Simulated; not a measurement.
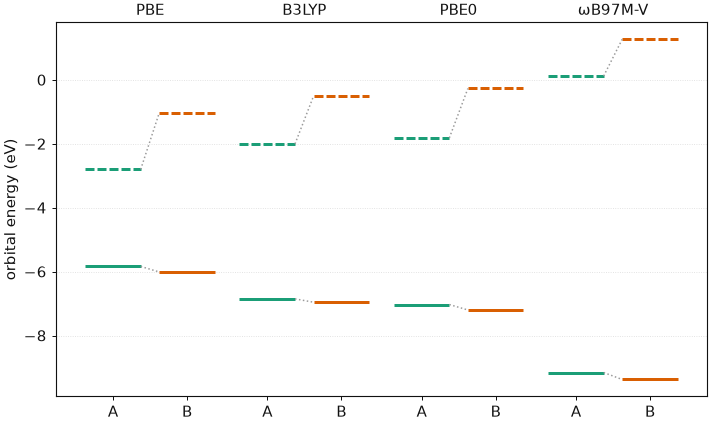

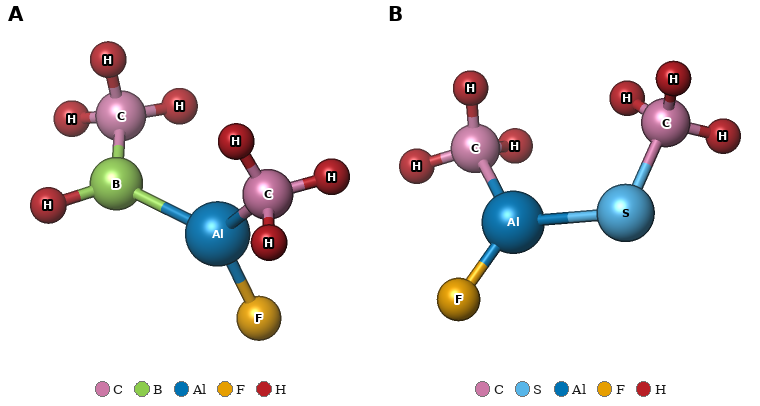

One change: A, C₂H₇AlBF (SMILES C[BH][Al]([CH3])[F]), becomes B, C₂H₆AlFS (SMILES C[S][Al]([CH3])[F]). CH₄B (bound through B) on Al is replaced by CH₃S (bound through S). HOMO (solid) and LUMO (dashed) computed in def2-TZVPP at PBE0-D4/def2-TZVP geometries, both minima by their frequencies, gas phase. Empty levels above zero depend strongly on the basis.

> What does the change do to HOMO and LUMO?

PBE: the HOMO falls by 0.17 eV, the LUMO rises by 1.77 eV, and the separation goes from 3.04 to 4.97 eV. B3LYP: the HOMO falls by 0.10 eV, the LUMO rises by 1.50 eV, and the separation goes from 4.85 to 6.45 eV. PBE0: the HOMO falls by 0.17 eV, the LUMO rises by 1.55 eV, and the separation goes from 5.21 to 6.93 eV. ωB97M-V: the HOMO falls by 0.22 eV, the LUMO rises by 1.15 eV, and the separation goes from 9.28 to 10.65 eV.

> Do the functionals agree on the effect?

They agree on the direction for both levels; the HOMO shift lies between −0.22 and −0.10 eV and the LUMO shift between 1.15 and 1.77 eV, while the separations themselves differ by up to 6.2 eV between functionals.

Note: one conformer of each flexible molecule.
